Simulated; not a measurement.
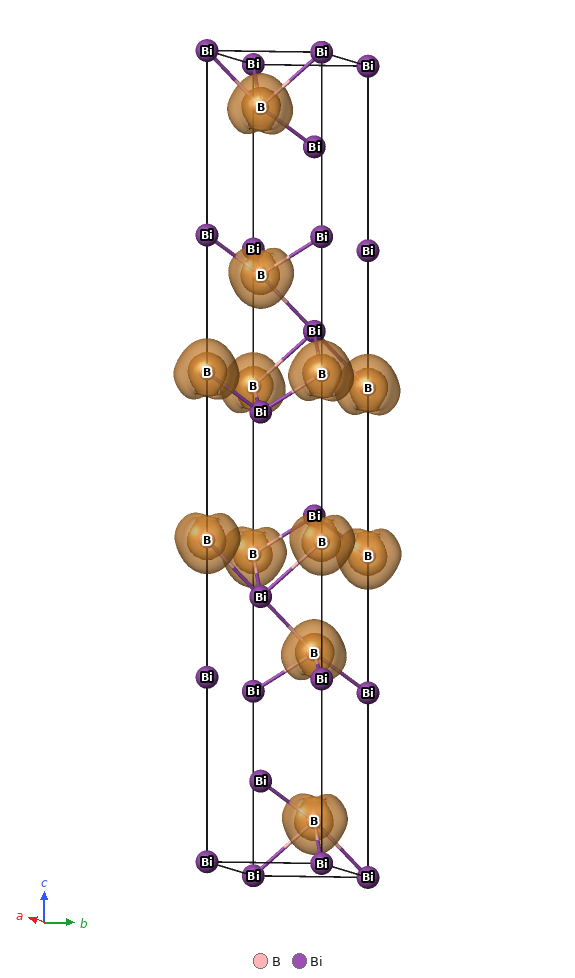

Figure. Bi₃B₂. Isosurface of the ELF at 0.65 (orange), seen at an oblique angle. Only the valence region is drawn (cores and ρ < 0.01 e/Å³ removed). Sticks mark near contacts.

Space group R-3m; started from the tetradymite_166 prototype, which need not be the ambient phase; computed without spin polarisation.

Method: DFT PBE, scalar-relativistic, plane waves, PAW.

Core electrons are frozen (PAW), and the valence fields are smoothed inside the atomic spheres.

```
CELL_PARAMETERS angstrom
3.78540 0.00000 0.00000
-1.89270 3.27825 0.00000
0.00000 0.00000 26.85905
ATOMIC_POSITIONS crystal
B 0.33333 0.66667 0.06318
B 0.00000 0.00000 0.39651
B 0.66667 0.33333 0.72984
B 0.33333 0.66667 0.27016
B 0.00000 0.00000 0.60349
B 0.66667 0.33333 0.93682
Bi 0.00000 0.00000 0.00000
Bi 0.66667 0.33333 0.33333
Bi 0.33333 0.66667 0.66667
Bi 0.00000 0.00000 0.22744
Bi 0.66667 0.33333 0.56077
Bi 0.33333 0.66667 0.89411
Bi 0.66667 0.33333 0.10589
Bi 0.33333 0.66667 0.43923
Bi 0.00000 0.00000 0.77256
```

Q: Describe the localisation domains.

A: The surface consists of six regions wrapped around B (the valence shell of each), counted in one cell of 15 atoms. Regions shared between cells count once.

Values along some short contacts:
Bi–B (2.47 Å): the ELF peaks at about 0.80 in the valence shell of B, 0.8 Å from its nucleus, and is about 0.50 at the midpoint. Bi–B (2.77 Å): the ELF peaks at about 0.75 in the valence shell of B, 0.8 Å from its nucleus, and drops to about 0.35 between the two atoms.

Cost: the PBE cell relaxation behind this (5 atoms in its input) needed 5 min of wall time on one thread of Arm Neoverse V2, with a peak memory of 0.72 GiB. Command: `dft run input.yaml --threads 1 --pin off --max-ram 2560MiB --backend cpu --events-out ev --progress --plain --runs-dir out`. The host was shared, so the time is rough. The program was a development build.
